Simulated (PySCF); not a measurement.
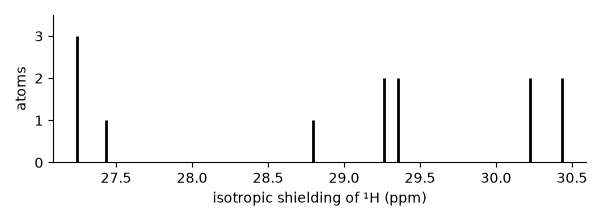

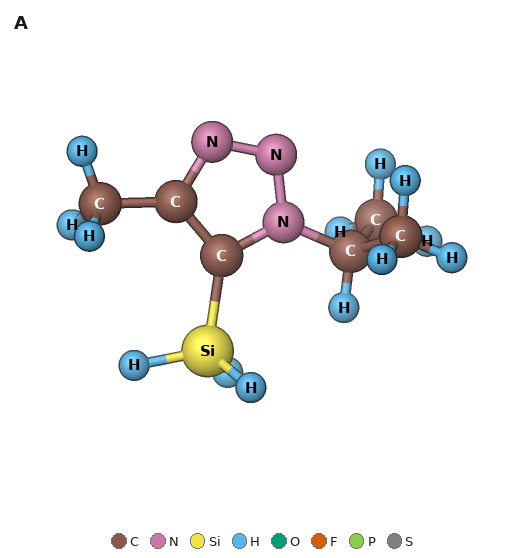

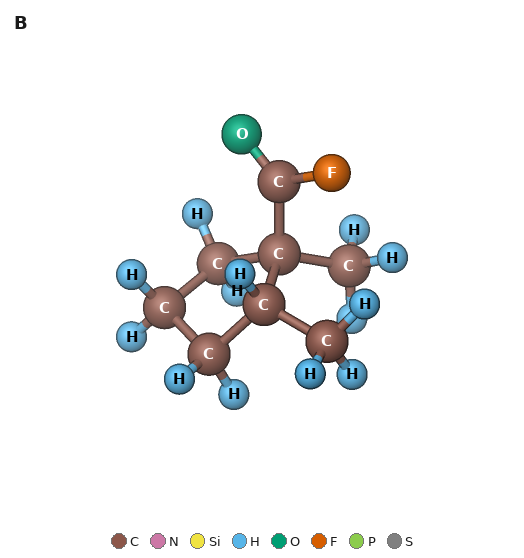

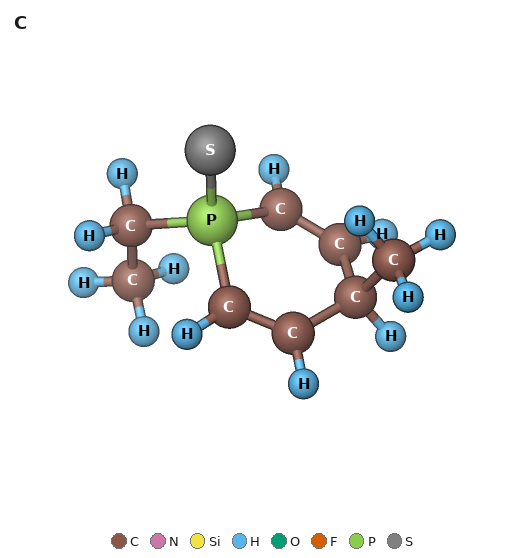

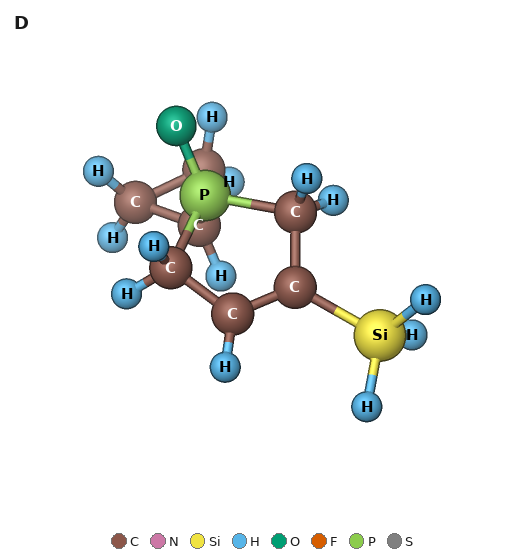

The sticks are computed shieldings of one of the molecules, for one fixed geometry (GFN2-xTB) with near-equal lines merged to their mean. Low shielding means a high chemical shift. Method: GIAO PBE0/pcSseg-1 NMR shielding, non-relativistic, gas phase (PySCF 2.14.0).

Which molecule gives this pattern?

Answer. A, `Cc1nnn(C(C)C)c1[SiH3]`. Its 13 H atoms give lines at 27.25 (3 atoms), 27.43, 28.79, 29.26 (2 atoms), 29.35 (2 atoms), 30.22 (2 atoms), 30.43 (2 atoms) ppm.

The geometry is semi-empirical. Around P, Si such bond lengths and angles can be off by a tenth of an ångström or more and by several degrees, and values that hang on the shape move with them.

Run times: 4 timed runs behind this (PBE0/pcSseg-1 NMR shielding; inputs of 23 atoms) needed 2.6 to 3.1 min of wall time each, on one thread (processor not recorded).
